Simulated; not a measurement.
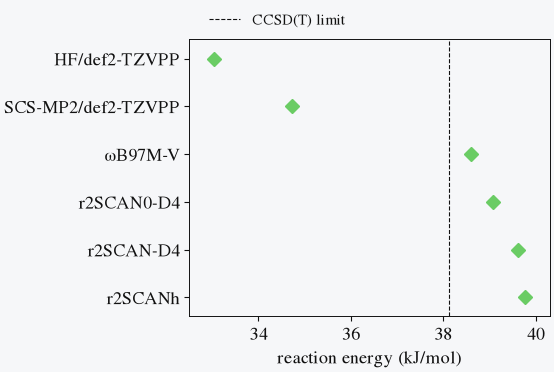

Electronic reaction energy of AlH₃Se ([AlH2][SeH]) + GaHF₂ ([F][GaH][F]) → GaHSeF₂ ([F][Ga]([F])[SeH]) + AlH₃ ([AlH3]) (SMILES in brackets) at several levels (functionals in def2-TZVPP unless a basis is named), isolated molecules at PBE0-D4 triple-zeta geometries, minima by their frequencies, no zero-point or thermal terms. The line is frozen-core CCSD(T) at the basis limit (MP2 extrapolated from triple and quadruple zeta, plus CCSD(T) less MP2 in a smaller set). No dispersion term is added to r2SCANh. The distance of SCS-MP2/def2-TZVPP to the limit includes basis error.

**Which level comes closest to the line (CCSD(T) limit), and which misses most?**

Closest ωB97M-V (38.6 kJ/mol), against 38.1 kJ/mol; farthest HF/def2-TZVPP (33.0 kJ/mol).

**What range do the values span, the line included?**

From 33.0 kJ/mol (HF/def2-TZVPP) to 39.8 kJ/mol (r2SCANh).

Note: no scalar relativity up to krypton; outer-core shells are correlated without core-valence functions, which makes the correlated values less sure.
